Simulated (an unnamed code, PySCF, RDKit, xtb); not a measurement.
**Which structure has the formula CHClFGe?**

Only the formula CHClFGe is given (odd number of electrons). Aim: find the structure of lowest free energy at 298.15 K, then its properties.

Plan: many cheap relaxations first (GFN2-xTB), then density-functional screening, relaxation at PBE0-D3(BJ)/def2-SVP, vibrations and a final energy. The numbers are computed, not measured.

6 further runs of the same task are left out: 1 that didn't finish, 5 set aside as unsound or not needed.

## (1) Possible bonding patterns

A program enumerates the bonding patterns with one Lewis structure each (two rings at most, one unusual centre or charged pair), with their diastereomers. O–O, O–halogen and N–halogen bonds and N–N–N chains are not drawn. That gives 10 candidates.

| label | SMILES | spin |
| --- | --- | --- |
| c010 | [F]/[Ge]=[CH]/Cl | doublet |
| c114 | [F]/[GeH]=[C]\Cl | doublet |
| c122 | F/[C]=[GeH]/[Cl] | doublet |
| c327 | [CH]=[Ge]([F])[Cl] | doublet |
| c439 | F/[CH]=[Ge]\[Cl] | doublet |
| c482 | F/[CH]=[Ge]/[Cl] | doublet |
| c552 | [F]/[Ge]=[CH]\Cl | doublet |
| c743 | F[C](Cl)=[GeH] | doublet |
| c841 | F/[C]=[GeH]\[Cl] | doublet |
| c963 | [F]/[GeH]=[C]/Cl | doublet |

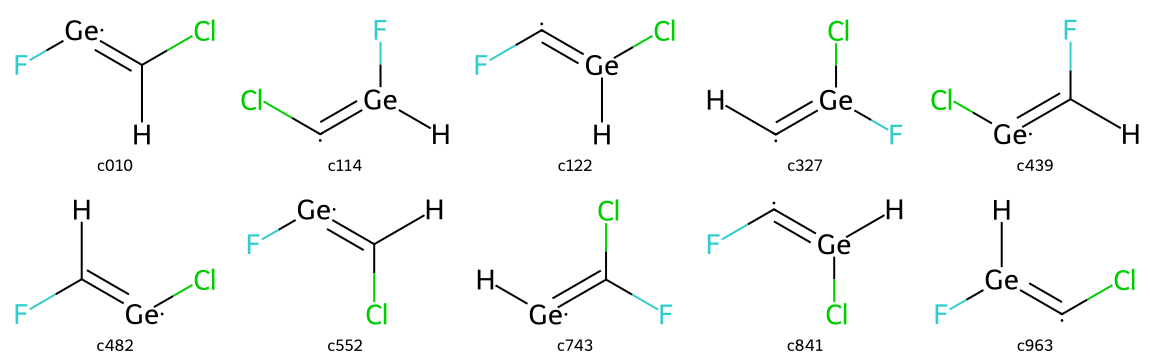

Structural formulas of the candidates.

Candidates are built by distance geometry, with a force field where one applies, in up to four conformers (letters a to d). 6 starts with atoms placed at random are added, to find patterns that the rules miss.

## (2) Search with GFN2-xTB

All 16 starts are relaxed the same way. One of them, c114a (enumerated, embedded by distance geometry and UFF), in full:

The input, start.xyz:

```xyz
5
c114a
C     -2.109441     0.754877     3.039679
Cl    -3.578388     0.239387     2.154914
F     -0.640443     0.547622     0.057652
Ge    -0.970949     0.766336     2.131528
H     -0.173425     0.294614     2.442589
```

The run is started by

```bash
$ xtb start.xyz --gfn 2 --opt --uhf 1
```

Log, cut to the lines that bear on the results:

```text
* xtb version 6.7.1
[...]
          :  # basis functions                  29          :
[...]
          :  # electrons                        23          :
[...]
          :  Hamiltonian                  GFN2-xTB          :
[...]
          :  net charge                          0          :
          :  unpaired electrons                  1          :
[...]
   *** convergence criteria satisfied after 17 iterations ***
[...]
   *** GEOMETRY OPTIMIZATION CONVERGED AFTER 26 ITERATIONS ***
[...]
   *** convergence criteria satisfied after 3 iterations ***
[...]
         ::                     SUMMARY                     ::
         :::::::::::::::::::::::::::::::::::::::::::::::::::::
         :: total energy             -13.774792202321 Eh    ::
         :: gradient norm              0.000754062693 Eh/a0 ::
         :: HOMO-LUMO gap              0.837487822661 eV    ::
         ::.................................................::
         :: SCC energy               -13.802053881719 Eh    ::
         :: -> isotropic ES            0.001623786507 Eh    ::
         :: -> anisotropic ES          0.000461935786 Eh    ::
         :: -> anisotropic XC         -0.000855604783 Eh    ::
         :: -> dispersion             -0.003047926621 Eh    ::
         :: repulsion energy           0.027261679399 Eh    ::
         :: add. restraining           0.000000000000 Eh    ::
         :: total charge              -0.000000000000 e     ::
         :::::::::::::::::::::::::::::::::::::::::::::::::::::
[...]
        12        1.0000           -0.3582923              -9.7496 (HOMO)
        13                         -0.3275152              -8.9121 (LUMO)
[...]
     #   Z          covCN         q      C6AA      α(0)
     1   6          1.786    -0.083    33.490     9.354
     2  17          0.963     0.075    96.972    15.065
     3   9          0.711    -0.293    12.255     4.134
     4  32          2.593     0.294   215.215    28.683
     5   1          0.920     0.006     2.953     2.687
[...]
     #   Z sym  total        # sym  WBO       # sym  WBO       # sym  WBO
 ---------------------------------------------------------------------------
     1   6      2.934 --     2      1.450     4      1.247     5      0.161
     2  17      1.665 --     1      1.450     4      0.162
     3   9      1.212 --     4      1.084
     4  32      3.263 --     1      1.247     3      1.084     5      0.770
                             2      0.162
     5   1      1.000 --     4      0.770     1      0.161
 ---------------------------------------------------------------------------
[...]
molecular dipole:
                 x           y           z       tot (Debye)
 q only:       -0.247       0.358       0.847
   full:       -0.418       0.549       0.496       2.161
molecular quadrupole (traceless):
[...]
          | TOTAL ENERGY              -13.774792202321 Eh   |
          | GRADIENT NORM               0.000754062693 Eh/α |
          | HOMO-LUMO GAP               0.837487822661 eV   |
           -------------------------------------------------
[...]
```

## (3) What the search left

16 of the 16 relaxations converged; 4 ended on a minimum already found. 12 distinct structures remain:

| label | start | SMILES after | spin | energy (kcal/mol) |
| --- | --- | --- | --- | --- |
| c846 | random and drawn | [F][Ge][CH]Cl | doublet | 0.0 |
| c552a | drawn | [F][Ge][CH][Cl] ‡ | doublet | 1.1 |
| c482a | drawn and random | [F][CH][Ge][Cl] ‡ | doublet | 6.7 |
| c955 | random and drawn | F[CH][Ge][Cl] | doublet | 8.3 |
| c341 | random | [CH]=[Ge]([F])[Cl] | doublet | 33.8 |
| c327a | drawn | [CH]=[Ge]([F])[Cl] | doublet | 33.9 |
| c743a | drawn | [F][C]([Cl])[GeH] ‡ | doublet | 43.9 |
| c963a | drawn | [F][GeH][C][Cl] ‡ | doublet | 53.3 |
| c114a | drawn | [F][GeH][C][Cl] ‡ | doublet | 54.8 |
| c122a | drawn | [F][C][GeH][Cl] ‡ | doublet | 58.9 |
| c841a | drawn | [F][C][GeH][Cl] ‡ | doublet | 61.0 |
| c233 | random | [C][Cl]->[GeH][F] | doublet | 74.0 |

‡ marks the bonded skeleton alone, with all bonds drawn single: no Lewis structure was assigned that passes a check against the bond lengths.

GFN2-xTB has no spin polarisation, so it can't rank spin states and is rough for open shells.

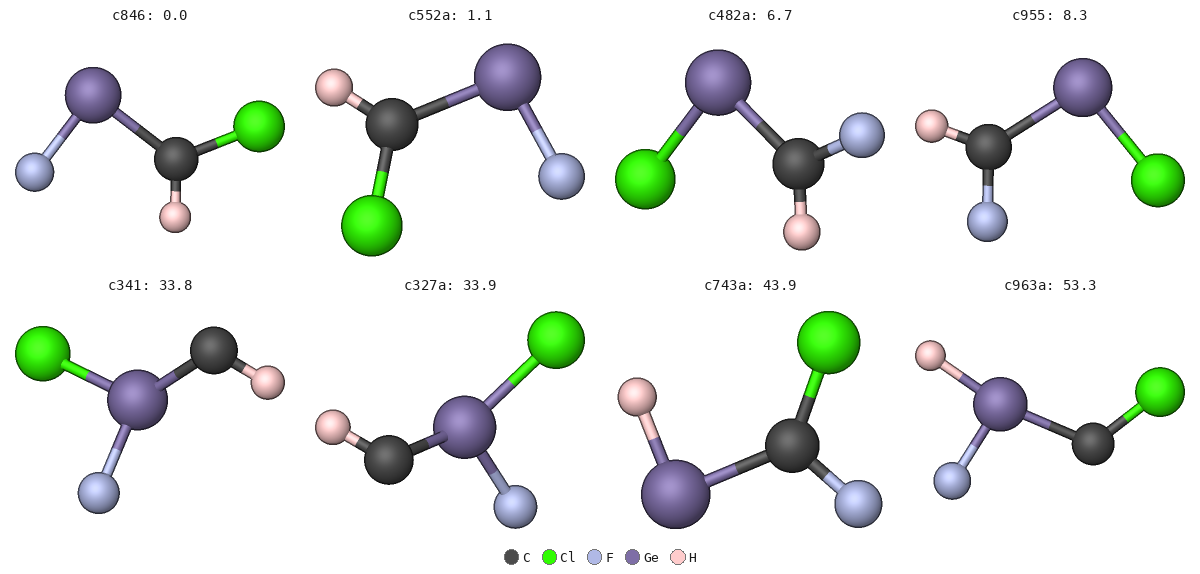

The 8 lowest minima that did not fall apart, with their GFN2-xTB energies in kcal/mol.

## (4) Second filter: single points

A choice of the minima (the low ones first, few conformers of a pattern, up to a cap) and the lowest that fell apart get a single point at r2SCAN-D4/def2-SVP on the tight-binding geometry, and one at HF/STO-3G for comparison. The first, c846:

The input, input.yaml:

```yaml
crystal:
  periodic: [false, false, false]
  atoms:
    - {symbol: C, position_ang: [0.120745, -0.801418, 0.142778]}
    - {symbol: Cl, position_ang: [-0.184883, -1.727989, -1.234035]}
    - {symbol: F, position_ang: [0.259861, 1.210985, 1.938091]}
    - {symbol: Ge, position_ang: [-0.436539, 1.097307, 0.261023]}
    - {symbol: H, position_ang: [0.635286, -1.368356, 0.914873]}
basis:
  gaussian: {orbitals: def2-SVP}
magnetization: {spin_polarized: true, initial_magnetization: 1}
hamiltonian: {xc: r2scan, dispersion: d4}
scf: {lower_state_search: off}
```

The run is started by

```bash
$ dft run input.yaml --threads 1 --pin off --max-ram 2610MiB --events-out events.jsonl --progress --plain --runs-dir runs
```

Log, cut to the lines that bear on the results:

```text
Warning: RAYON_NUM_THREADS=1 ignored (pool sized by the plan → 1); use --threads N
Functional definition: r2SCAN
  name "r2SCAN"
[...]
910 factors; their error is unknown
[...]
mean field -72793.38388331 eV, -2675.1075165838 hartree, gradient 3.1e-6 eV, S^2 0.757201; 0 other end points of the search recorded, 0 dependent functions left out
reference -72793.38389180 eV, -2675.1075168957 hartree; 33, 32 occupied and 50, 51 virtual orbitals, 910 factors
Total energy: -72793.41025640 eV, -2675.1084857771 hartree
Checks for a lower state left out: stability, starts, cluster_reference, orbital_swaps, neighbouring_geometries, increment
```

It took 4.5 s on 1 thread of Arm Neoverse V1, shared host.

Relative energies in kcal/mol, each column from its lowest structure that stays in one piece:

| label | SMILES | spin | GFN2-xTB | HF/STO-3G | r2SCAN-D4/def2-SVP |
| --- | --- | --- | --- | --- | --- |
| c482a | [F][CH][Ge][Cl] ‡ | doublet | 6.7 | 0.0 | 0.0 |
| c846 | [F][Ge][CH]Cl | doublet | 0.0 | 36.9 | 0.6 |
| c955 | F[CH][Ge][Cl] | doublet | 8.3 | 1.2 | 1.3 |
| c552a | [F][Ge][CH][Cl] ‡ | doublet | 1.1 | 37.2 | 1.4 |

‡ marks the bonded skeleton alone, with all bonds drawn single: no Lewis structure was assigned that passes a check against the bond lengths.

## (5) Third filter: density-functional geometries

4 candidates are relaxed at PBE0-D3(BJ)/def2-SVP (chosen among the lowest in one piece). The first, c482a:

The input, input.yaml:

```yaml
crystal:
  periodic: [false, false, false]
  atoms:
    - {symbol: C, position_ang: [-1.025556, 0.721201, 1.569842]}
    - {symbol: Cl, position_ang: [-2.651801, -0.312862, 3.863991]}
    - {symbol: F, position_ang: [-0.624579, 1.234334, 0.396747]}
    - {symbol: Ge, position_ang: [-2.972628, 0.493710, 1.896961]}
    - {symbol: H, position_ang: [-0.156411, 0.498717, 2.188253]}
basis:
  gaussian: {orbitals: def2-SVP}
relax: {f_tol: 0.003}
magnetization: {spin_polarized: true, initial_magnetization: 1}
hamiltonian: {xc: pbe0, dispersion: d3bj}
```

The run is started by

```bash
$ dft run input.yaml --threads 1 --pin off --max-ram 2610MiB --events-out events.jsonl --progress --plain --runs-dir runs
```

Log, cut to the lines that bear on the results:

```text
Warning: RAYON_NUM_THREADS=1 ignored (pool sized by the plan → 1); use --threads N
[...]
Functional definition: PBE0
  name "PBE0"
[...]
866 factors; integrals over basis functions are off by at most 3.3e-4 eV
[...]
mean field -72780.99355427 eV, -2674.6521803901 hartree, gradient 9.4e-6 eV, S^2 0.754104; 0 other end points of the search recorded, 0 dependent functions left out
[...]
reference -72780.99357326 eV, -2674.6521810880 hartree; 33, 32 occupied and 50, 51 virtual orbitals, 866 factors
relax step   1: F+E_penalty+E_count = -72781.09534203 eV  Δ(F+E_penalty+E_count) = +0.000e0 eV  max|allowed force component| = 9.433e-1 eV/Å  Δτ_max = 0.0000 Å  (34 SCF iters, accepted)
[...]
relax step   6: F+E_penalty+E_count = -72781.14368158 eV  Δ(F+E_penalty+E_count) = -4.893e-5 eV  max|allowed force component| = 3.406e-2 eV/Å  Δτ_max = 0.0070 Å  (31 SCF iters, accepted)
[...]
relax step   7: F+E_penalty+E_count = -72781.14370212 eV  Δ(F+E_penalty+E_count) = -2.054e-5 eV  max|allowed force component| = 1.603e-3 eV/Å  Δτ_max = 0.0010 Å  (28 SCF iters, accepted)
866 factors; integrals over basis functions are off by at most 3.6e-4 eV
[...]
mean field -72781.04148107 eV, -2674.6539416674 hartree, gradient 4.2e-5 eV, S^2 0.753929; 3 other end points of the search recorded, 0 dependent functions left out
[...]
reference -72781.04149995 eV, -2674.6539423613 hartree; 33, 32 occupied and 50, 51 virtual orbitals, 866 factors
Total energy: -72781.14372100 eV, -2674.6576989155 hartree
Atom 0 at    -1.041727     0.730380     1.545988 Å, force     0.001603     0.000676     0.000364 eV/Å
Atom 1 at    -2.600184    -0.318261     3.878935 Å, force     0.000316    -0.000420    -0.000174 eV/Å
Atom 2 at    -0.614514     1.231503     0.400616 Å, force    -0.000167    -0.000749    -0.000154 eV/Å
Atom 3 at    -2.963533     0.510042     1.862534 Å, force    -0.001155     0.000274     0.000005 eV/Å
Atom 4 at    -0.211016     0.481437     2.227721 Å, force    -0.000598     0.000219    -0.000041 eV/Å
Dipole moment:     0.123532     0.092120    -0.207092 e Å
```

Run time: 43 s. Hardware: 1 thread of Arm Neoverse V1, shared host.

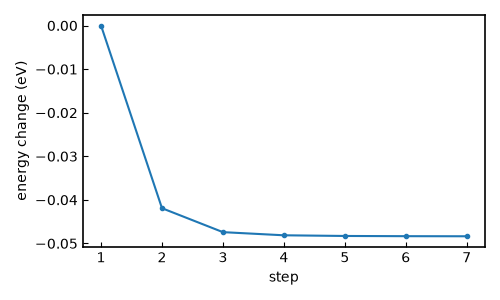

Energy along the run, all evaluated steps.

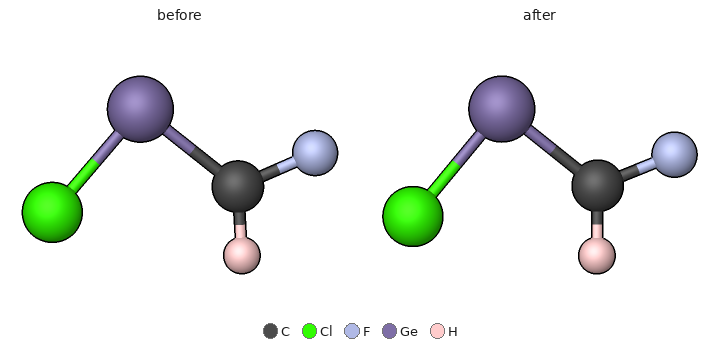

Before and after, at one scale.

After the run. Bond lengths: C1–F3 1.321 Å, C1–Ge4 1.960 Å, Cl2–Ge4 2.210 Å, C1–H5 1.103 Å. Angles: F3–C1–Ge4 120.0°, C1–Ge4–Cl2 91.6°, F3–C1–H5 112.2°, Ge4–C1–H5 127.8°.

## (6) The relaxed candidates

| label | spin | r2SCAN-D4/def2-SVP (kcal/mol) | PBE0-D3(BJ)/def2-SVP, relaxed (kcal/mol) | time |
| --- | --- | --- | --- | --- |
| c482a | doublet | 0.0 | 0.0 | 43 s |
| c846 | doublet | 0.6 | 1.2 | 44 s |
| c955 | doublet | 1.3 | 1.5 | 45 s |
| c552a | doublet | 1.4 | 2.2 | 45 s |

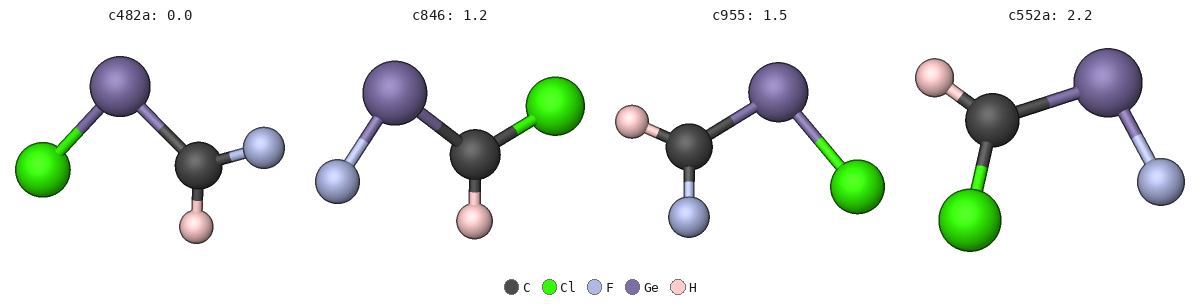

The relaxed structures, with energies at PBE0-D3(BJ)/def2-SVP in kcal/mol.

## (7) Vibrations and thermal terms

The lowest few in one piece go on as finalists. Harmonic vibrations at PBE0-D3(BJ)/def2-SVP test each finalist and give the zero-point energy and the thermal terms. The first, c482a:

The input, input.yaml:

```yaml
crystal:
  periodic: [false, false, false]
  atoms:
    - {symbol: C, position_ang: [-1.041727, 0.730380, 1.545988]}
    - {symbol: Cl, position_ang: [-2.600184, -0.318261, 3.878935]}
    - {symbol: F, position_ang: [-0.614514, 1.231503, 0.400616]}
    - {symbol: Ge, position_ang: [-2.963533, 0.510042, 1.862534]}
    - {symbol: H, position_ang: [-0.211016, 0.481437, 2.227721]}
basis:
  gaussian:
    orbitals: def2-SVP
phonons: {}
magnetization:
  spin_polarized: true
  initial_magnetization: 1
scf:
  lower_state_search: off
hamiltonian:
  xc: {name: PBE0}
  dispersion: d3bj
```

The run is started by

```bash
$ dft run input.yaml --threads 1 --pin off --max-ram 2610MiB --events-out events.jsonl --progress --plain --runs-dir runs
```

Log, cut to the lines that bear on the results:

```text
Warning: RAYON_NUM_THREADS=1 ignored (pool sized by the plan → 1); use --threads N
[... 2 set-up lines as earlier in the session ...]
[...]
867 factors; integrals over basis functions are off by at most 3.7e-4 eV
[...]
mean field -72781.04149025 eV, -2674.6539420049 hartree, gradient 9.0e-6 eV, S^2 0.753929; 0 other end points of the search recorded, 0 dependent functions left out
[...]
reference -72781.04150934 eV, -2674.6539427066 hartree; 33, 32 occupied and 50, 51 virtual orbitals, 867 factors
[...]
867 factors; integrals over basis functions are off by at most 3.6e-4 eV
mean field -72781.04134542 eV, -2674.6539366826 hartree, gradient 2.3e-6 eV, S^2 0.753929; 0 other end points of the search recorded, 0 dependent functions left out
[...]
reference -72781.04136451 eV, -2674.6539373842 hartree; 33, 32 occupied and 50, 51 virtual orbitals, 867 factors
[...]
867 factors; integrals over basis functions are off by at most 3.7e-4 eV
[...]
reference -72781.04146452 eV, -2674.6539410595 hartree; 33, 32 occupied and 50, 51 virtual orbitals, 867 factors
Total energy: -72781.14373040 eV, -2674.6576992610 hartree
Atom 0 at    -1.041727     0.730380     1.545988 Å, force     0.001554     0.000670     0.000366 eV/Å
Atom 1 at    -2.600184    -0.318261     3.878935 Å, force     0.000412    -0.000354    -0.000324 eV/Å
Atom 2 at    -0.614514     1.231503     0.400616 Å, force    -0.000087    -0.000770    -0.000097 eV/Å
Atom 3 at    -2.963533     0.510042     1.862534 Å, force    -0.001280     0.000235     0.000095 eV/Å
Atom 4 at    -0.211016     0.481437     2.227721 Å, force    -0.000599     0.000220    -0.000040 eV/Å
Dipole moment:     0.123531     0.092120    -0.207092 e Å
Vibrations: 128.10 151.84 286.32 394.09 520.66 639.91 1228.14 1337.30 3130.06 cm⁻¹, zero-point energy 0.484556 eV
Checks for a lower state left out: stability, starts, cluster_reference, orbital_swaps, neighbouring_geometries, increment
```

Wall time 93 s (1 thread of Arm Neoverse V1, shared host).

## (8) Thermal terms of the finalists

At 298.15 K and 1 atm, ideal gas, rigid rotor and harmonic oscillator:

| label | SMILES | spin | point group | lowest mode (cm⁻¹) | zero-point (kcal/mol) | G − E (kcal/mol) |
| --- | --- | --- | --- | --- | --- | --- |
| c482a | [F][CH][Ge][Cl] ‡ | doublet | Cs | 128 | 11.2 | -8.3 |
| c846 | [F][Ge][CH]Cl | doublet | Cs | 119 | 10.7 | -8.9 |
| c955 | F[CH][Ge][Cl] | doublet | Cs | 126 | 11.3 | -8.2 |
| c552a | [F][Ge][CH][Cl] ‡ | doublet | Cs | 120 | 10.8 | -8.7 |

‡ marks the bonded skeleton alone, with all bonds drawn single: no Lewis structure was assigned that passes a check against the bond lengths.

## (9) Last filter: a higher level

Each finalist gets a single point at CCSD(T)/def2-SVP + MP2/def2-TZVPP - MP2/def2-SVP.

c482a, CCSD(T)/def2-SVP:

The input, input.yaml:

```yaml
crystal:
  periodic: [false, false, false]
  atoms:
    - symbol: C
      position_ang: [-1.041727, 0.730380, 1.545988]
    - symbol: Cl
      position_ang: [-2.600184, -0.318261, 3.878935]
    - symbol: F
      position_ang: [-0.614514, 1.231503, 0.400616]
    - symbol: Ge
      position_ang: [-2.963533, 0.510042, 1.862534]
    - symbol: H
      position_ang: [-0.211016, 0.481437, 2.227721]
basis:
  gaussian:
    orbitals: def2-SVP
magnetization:
  spin_polarized: true
  initial_magnetization: 1
correlation:
  method: ccsd_t
  frozen_orbitals: {Ge: 9, C: 1, F: 1, Cl: 5, H: 0}
scf:
  omitted_lower_state_checks: [cluster_reference]
```

The run is started by

```bash
$ dft run input.yaml --threads 1 --pin off --max-ram 2610MiB --events-out events.jsonl --progress --plain --runs-dir runs
```

Log, cut to the lines that bear on the results:

```text
Warning: RAYON_NUM_THREADS=1 ignored (pool sized by the plan → 1); use --threads N
Functional definition: HF
  name "HF"
[...]
805 factors; integrals over basis functions are off by at most 8.5e-4 eV
[...]
mean field -72714.59772185 eV, -2672.2121785534 hartree, gradient 3.2e-6 eV, S^2 0.761767; 2 other end points of the search recorded, 0 dependent functions left out
16 core orbitals not correlated: weight in the atoms' cores, before any rotation towards them, 1.000 or more for the frozen orbitals, at most 0.000 for the correlated occupied ones
reference -72714.59772185 eV, -2672.2121785534 hartree; 17, 16 occupied and 50, 51 virtual orbitals, 805 factors
second order -17.10195832 eV of doubles, -0.00000000 eV of singles
cycle   1  -17.25718875 eV  change   -1.6e-1 eV  update   1.1e-1
[...]
cycle  11  -17.85373751 eV  change   -9.3e-6 eV  update   3.1e-5
perturbative correction -0.47799279 eV, -0.0175659111 hartree
Total energy: -72732.92945216 eV, -2672.8858572165 hartree
Checks for a lower state left out: cluster_reference
```

Run time: 25 s. Hardware: 1 thread of Arm Neoverse V1, shared host.

## (10) c482a at MP2/def2-TZVPP

The input, input.yaml:

```yaml
crystal:
  periodic: [false, false, false]
  atoms:
    - {symbol: C, position_ang: [-1.041727, 0.730380, 1.545988]}
    - {symbol: Cl, position_ang: [-2.600184, -0.318261, 3.878935]}
    - {symbol: F, position_ang: [-0.614514, 1.231503, 0.400616]}
    - {symbol: Ge, position_ang: [-2.963533, 0.510042, 1.862534]}
    - {symbol: H, position_ang: [-0.211016, 0.481437, 2.227721]}
basis:
  gaussian:
    orbitals: def2-TZVPP
magnetization:
  spin_polarized: true
  initial_magnetization: 1
correlation:
  method: mp2
  frozen_orbitals: {Ge: 9, C: 1, F: 1, Cl: 5, H: 0}
```

The run is started by

```bash
$ dft run input.yaml --threads 1 --pin off --max-ram 2610MiB --events-out events.jsonl --progress --plain --runs-dir runs
```

Log:

```text
Warning: RAYON_NUM_THREADS=1 ignored (pool sized by the plan → 1); use --threads N
[... 2 set-up lines as earlier in the session ...]
  exchange = exact_x
  correlation = 0
1062 factors; integrals over basis functions are off by at most 9.0e-4 eV
mean field evaluation 1: about -72729.2193 eV, gradient 1.6e1 eV
mean field evaluation 2: about -72729.2252 eV, gradient 1.6e1 eV
mean field evaluation 4: about -72730.7248 eV, gradient 2.6e0 eV
mean field evaluation 8: about -72730.8132 eV, gradient 3.3e-1 eV
mean field evaluation 16: about -72730.7771 eV, gradient 5.4e-1 eV
mean field -72730.81832249 eV, -2672.8082746324 hartree, gradient 9.1e-6 eV, S^2 0.763301; 2 other end points of the search recorded, 0 dependent functions left out
16 core orbitals not correlated: weight in the atoms' cores, before any rotation towards them, 1.000 or more for the frozen orbitals, at most 0.000 for the correlated occupied ones
reference -72730.81832249 eV, -2672.8082746324 hartree; 17, 16 occupied and 133, 134 virtual orbitals, 1062 factors
second order -21.67119413 eV of doubles, -0.00000000 eV of singles
Total energy: -72752.48951662 eV, -2673.6046763274 hartree
```

Run time: 14 s. Hardware: 1 thread of Arm Neoverse V1, shared host.

[end of part 1 of 2]
